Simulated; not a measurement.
## Run report: LuRh2Si2, single-point calculation

- system: LuRh2Si2 (I4/mmm, 5 atoms in the cell)
- method: DFT PBE, scalar-relativistic, plane waves, PAW, no spin polarisation

The structure was built on a prototype by a generator; it need not be a known phase. Figures and captions count atoms from 1; the log counts them from 0 in places.

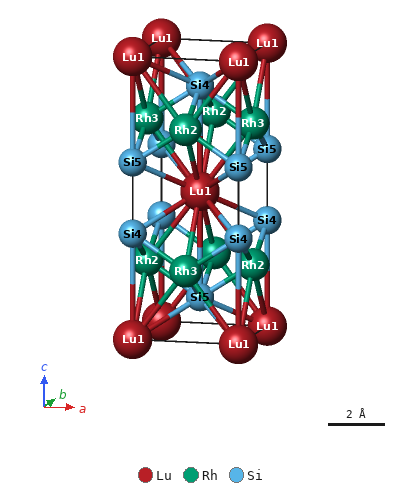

Figure 1. The structure as given in the input (ball-and-stick view of the cell 2 times as large as that of the calculation, set on its symmetry axes, seen slightly off an axis; atoms are numbered from 1 in the order of the input). An atom can appear more than once, as a periodic image.

### The input
```yaml
crystal:
  lattice:
    - [-1.96722819, 1.96722819, 5.15180057]
    - [1.96722819, -1.96722819, 5.15180057]
    - [1.96722819, 1.96722819, -5.15180057]
  atoms:
    - { symbol: Lu, position: [0.0, 0.0, 0.0] }
    - { symbol: Rh, position: [0.75, 0.25, 0.5] }
    - { symbol: Rh, position: [0.25, 0.75, 0.5] }
    - { symbol: Si, position: [0.374, 0.374, 0.0] }
    - { symbol: Si, position: [0.626, 0.626, 0.0] }
basis:
  ecutwfc: 420
kpoints:
  mp_grid: { grid: [6, 6, 6] }
hamiltonian:
  xc: pbe
scf:
  occupations: { method: gaussian, width: 0.1 }
output:
  forces: true
  stress: true
  eigenvalues: true
```

Run on 8 threads of Arm Neoverse V2, 24 GiB of memory available, shared host.

Launched with:
```bash
dft run input.yaml --threads 8 --pin off --max-ram 14336MiB --backend cpu --events-out ev --progress --plain --runs-dir out
```

### Output
```
basis.fft_grid_basis auto: the FFT boxes are laid along the combinations [[1, 0, 1], [0, 1, 1], [0, 0, 1]] of the cell's own vectors, 3.934, 3.934 and 5.855 Å long. The dense box has 27×27×40 points. Along the cell's own vectors, as sized, it would have 40×40×40, 2.19 times as many. Of the 16 symmetry operations that the crystal satisfies within crystal.symmetry.tolerance (time reversal apart; of a slab, those that keep its plane) the dense box along the cell's own vectors carries 16, and the one as laid loses 12 of those. basis.fft_grid_basis: typed keeps the cell's own vectors: state it where this run's energies or levels are differenced outside the engine with another run's, or held beside a run that keeps those vectors.
Engine: dft, aarch64-unknown-linux-gnu
Pseudopotentials: kind: paw
Pseudopotential: Lu, paw, valence charge 25, recommended cutoff 420 eV (normal), Lu.paw
Pseudopotential: Rh, paw, valence charge 17, recommended cutoff 420 eV (normal), Rh.paw
Pseudopotential: Si, paw, valence charge 4, recommended cutoff 420 eV (normal), Si.paw
Functional definition: PBE
  parameter kappa = 0.804
  parameter beta = 0.06672455060314922
  exchange = pbe_x(kappa = kappa, mu = beta*pi^2/3)
  correlation = pbe_c(beta = beta)
Crystal: 5 atoms, lattice volume = 79.750 Å³
Basis set: ecut = 420 eV, 1581 PW (Γ), FFT grids on a1+a3, a2+a3, a3, exchange–correlation on 54×54×80 points (8 copies of the dense FFT grid, shifted against one another)
Bands: 41, of which v1, the nominal top of the filled ones, is band 34 counted from 1 (33 counted from 0)
Symmetry: 16 space group operations
Space group: I4/mmm (ITA 139), of the structure as read, at distance tolerance 4.3e-5 Å
k-points: 30 of 216
Non-local potential: Lu, projectors of the file, l = 0: 3, l = 1: 2, l = 2: 2, l = 3: 3
Non-local potential: Rh, projectors of the file, l = 0: 3, l = 1: 2, l = 2: 2, l = 3: 1
Non-local potential: Si, projectors of the file, l = 0: 2, l = 1: 2, l = 2: 2
PAW form: soft (Blöchl's): semilocal exchange-correlation on the pseudo side does not see the compensation charge
PAW one-centre angular grid: Lu, 590 points (default); XC on 64 Gauss nodes
PAW one-centre angular grid: Rh, 590 points (default); XC on 64 Gauss nodes
PAW one-centre angular grid: Si, 110 points (default); XC on 64 Gauss nodes
Initial density: superposition of atomic densities (neutral atoms: chi_scale 0, normalization atom), corrected by the library's trained network
Initial wavefunctions: pseudopotential atomic-orbital guess
Functional: x = pbe(κ = 0.804, μ = 0.2195149727645171), c = pbe(β = 0.06672455060314922)
SCF iter   1: F=—  HF=-28815.005219 eV  |F-HF|=—  |Δ(HF+E_count)|=         —  Δρ=2.59e-3  dr2=3.97e-3  ethr=1.77e-3  ⟨swp⟩=7.2  Hψ=5758  notcnv=0
preconditioner: auto → Kerker (q_TF=auto, 2.650 Å⁻¹)  [metal: Δε(μ)=0.099 eV  Ē_g=10.352 eV  σ=0.100 eV  W_gap=0.46  n_scr=32 (ndim 8)  ℏωp=29.1 eV  f_vac=0.000  D(μ)=0.93/eV (n_scr^D=2)]
SCF iter   2: F=—  HF=-28815.000988 eV  |F-HF|=—  |Δ(HF+E_count)|=   4.23e-3  Δρ=1.33e-3  dr2=1.31e-3  ethr=5.92e-6  ⟨swp⟩=3.1  Hψ=3221  notcnv=0  defer=2
SCF iter   3: F=—  HF=-28815.000910 eV  |F-HF|=—  |Δ(HF+E_count)|=   7.82e-5  Δρ=4.77e-4  dr2=2.93e-4  ethr=1.95e-6  ⟨swp⟩=2.1  Hψ=1968  notcnv=0  defer=2
SCF iter   4: F=—  HF=-28815.000828 eV  |F-HF|=—  |Δ(HF+E_count)|=   8.14e-5  Δρ=3.21e-4  dr2=9.52e-5  ethr=4.37e-7  ⟨swp⟩=3.0  Hψ=2333  notcnv=0  defer=2
SCF iter   5: F=—  HF=-28815.000766 eV  |F-HF|=—  |Δ(HF+E_count)|=   6.27e-5  Δρ=1.44e-4  dr2=2.39e-5  ethr=1.42e-7  ⟨swp⟩=2.5  Hψ=2298  notcnv=0  defer=2
SCF iter   6: F=—  HF=-28815.000737 eV  |F-HF|=—  |Δ(HF+E_count)|=   2.85e-5  Δρ=3.72e-5  dr2=2.19e-6  ethr=3.56e-8  ⟨swp⟩=2.0  Hψ=1840  notcnv=0  defer=2
SCF iter   7: F=—  HF=-28815.000737 eV  |F-HF|=—  |Δ(HF+E_count)|=   3.77e-7  Δρ=1.34e-5  dr2=1.47e-7  ethr=3.28e-9  ⟨swp⟩=2.1  Hψ=2078  notcnv=0  defer=2
SCF iter   8: F=-28815.000737 eV  HF=-28815.000737 eV  |F-HF|=2.88e-8  |Δ(HF+E_count)|=   3.80e-8  Δρ=4.41e-6  dr2=2.13e-8  ethr=1.49e-10  ⟨swp⟩=11.7  Hψ=7771  notcnv=0
SCF 1 converged in 8 iterations: F = -28815.000737 eV  dr2 = 2.13e-8
  greatest PAW one-centre occupation: 1.000 electrons in one spin orbital (limit 2), on the Rh atom at site 2 (counted from 0), in its partial waves of l = 0
SCF converged after 8 iterations
Free energy (F): -28815.000737 eV
Harris-Foulkes:  -28815.000737 eV  (|F-HF|=2.88e-8)
Internal energy: -28814.996053 eV  (E = F + TS)
E sigma→0 (E₀):  -28814.998395 eV
Entropy (-TS):   -0.004684 eV (-0.937 meV/atom)
Fermi energy:    16.683929 eV
--- Per-component energies (eV) ---
  E_band       = -224.619252
  E_kinetic    = 1659.378649
  E_local      = -11074.405319  (includes V_loc(G=0)·N_el)
  E_nonlocal   = 1333.300412
  E_hartree    = 4484.319065
  E_xc         = -779.056902
  E_vxc        = -917.948548  (∫ρ·V_xc dr)
  E_paw        = -15573.060470  (= ΣΔE_a)
  E_vpaw       = -193.589073  (= ΣTr[D̂ρ^β])
  E_aug_tail   = 0.001857  (compensation charges beyond the density's cutoff)
  E_ewald      = -8865.473343
  E_smearing   = -0.004684  (= −TS)
  E_closure    = -0.000000  (closes the sum)
  Σ components = -28815.000737   (vs F -28815.000737, Δ=0.00e0)
--- Forces (eV/Å), atoms counted from 1 ---
  atom   1  Lu    -0.00000000     0.00000000    -0.00000000
  atom   2  Rh     0.00000000     0.00000000     0.00000000
  atom   3  Rh     0.00000000     0.00000000     0.00000000
  atom   4  Si     0.00000000    -0.00000000     1.18688475
  atom   5  Si    -0.00000000    -0.00000000    -1.18688475
  max |Σ_I F_I| component: 5.20e-18 eV/Å
--- Stress (GPa, compression-positive) ---
        8.638913      -0.000000       0.000000
       -0.000000       8.638913       0.000000
        0.000000      -0.000000      -3.464269
  P = ⅓ Tr σ = 4.6045 GPa (46.045 kbar)
--- Band table (eV; the first three rows and the last of 30) ---
  k-point 0: bands = ["-62.1878", "-62.1370", "-39.6303", "-30.2637", "-30.2637", "-30.0696", "-30.0072", "-30.0031", "-30.0031", "-10.2961", "-10.2961", "-10.2960", "5.5805", "8.4569", "10.0878", "11.4001", "11.4001", "11.5773", "11.5906", "11.5906", "11.5991", "11.6067", "11.6137", "11.8706", "11.8706", "12.7773", "14.0798", "14.0798", "14.5093", "14.7113", "15.5110", "16.0268", "16.0268", "16.2974", "16.9370", "19.2364", "19.2364", "19.8273", "19.8472", "21.2199", "22.5999"]
  k-point 1: bands = ["-62.1814", "-62.1433", "-39.6295", "-30.2729", "-30.1929", "-30.0783", "-30.0615", "-30.0148", "-29.9965", "-10.3156", "-10.3128", "-10.2924", "6.0974", "8.6418", "10.5905", "11.0364", "11.5359", "11.5791", "11.5893", "11.5928", "11.5953", "11.6209", "11.6460", "12.0721", "12.0853", "12.4835", "13.3108", "14.2984", "14.4767", "14.6469", "14.9218", "15.0100", "15.8220", "16.0054", "17.1939", "17.4821", "20.1871", "20.2415", "20.8921", "21.2876", "22.3402"]
  k-point 2: bands = ["-62.1686", "-62.1559", "-39.6280", "-30.2910", "-30.2267", "-30.0495", "-30.0452", "-30.0297", "-29.9834", "-10.3501", "-10.3460", "-10.2856", "7.1097", "8.9408", "10.4307", "11.4894", "11.5353", "11.5846", "11.5990", "11.6006", "11.6035", "11.6274", "11.6813", "11.8714", "12.6016", "12.7495", "12.9763", "13.5013", "13.7451", "14.3767", "14.8010", "14.8053", "14.9357", "15.5451", "17.2105", "17.7072", "20.2178", "20.6486", "21.2087", "21.4378", "21.4947"]
  k-point 29: bands = ["-62.1878", "-62.1370", "-39.6303", "-30.2637", "-30.2637", "-30.0693", "-30.0071", "-30.0031", "-30.0031", "-10.3025", "-10.2954", "-10.2954", "6.7341", "6.9343", "10.0777", "11.4814", "11.5170", "11.5748", "11.5748", "11.6005", "11.6012", "11.6012", "11.6127", "11.6127", "11.7532", "12.3778", "13.6076", "13.8671", "13.8671", "15.5434", "16.3297", "16.3955", "16.3955", "16.9369", "18.0780", "19.5350", "20.1706", "20.1706", "20.4662", "20.6937", "22.4078"]
```

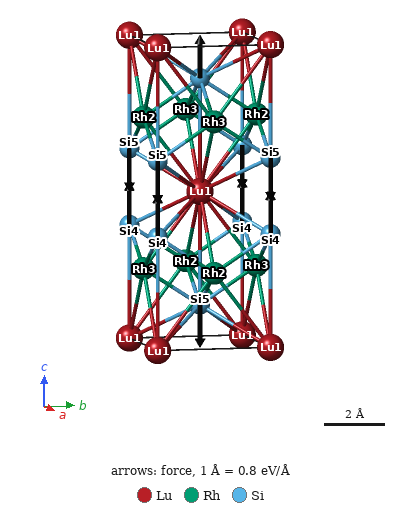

Figure 2. Forces on the atoms as black arrows (ball-and-stick view of the cell 2 times as large as that of the calculation, set on its symmetry axes, seen slightly off an axis; atoms are numbered from 1 in the order of the input). The largest act on Si4, Si5 (1.19 eV/Å). The geometry is not a stationary point of this energy.

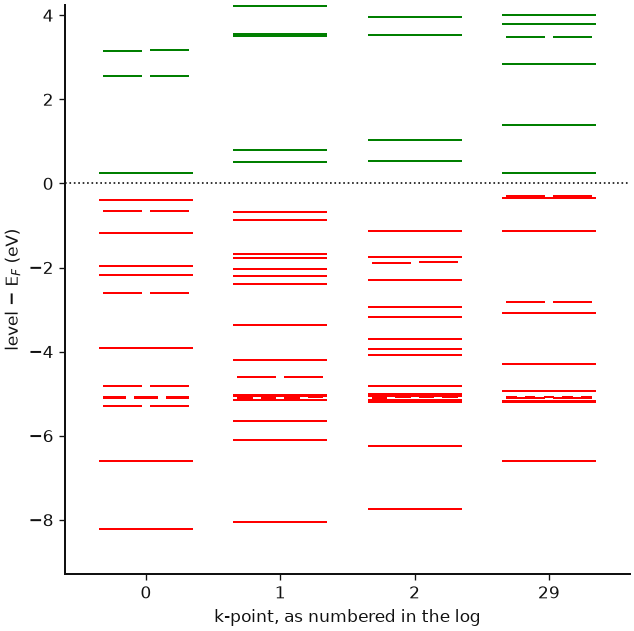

Figure 3. Kohn–Sham levels near the Fermi level (dotted) at the few k-points that the log prints; levels within 0.02 eV of each other stand side by side. The system is metallic on the full mesh.

### Results in brief

```csv
quantity,value
outcome,converged
space group (tolerance 0.01 Å),I4/mmm (139)
electrons treated,67
free energy,−28815.0007 eV
Fermi energy,16.684 eV
gap on the k-point mesh,none (metallic)
pressure,4.60 GPa
largest force (length of the vector),1.187 eV/Å
wall time,1.1 s (CPU time 6.4 s)
peak memory,0.53 GiB
```
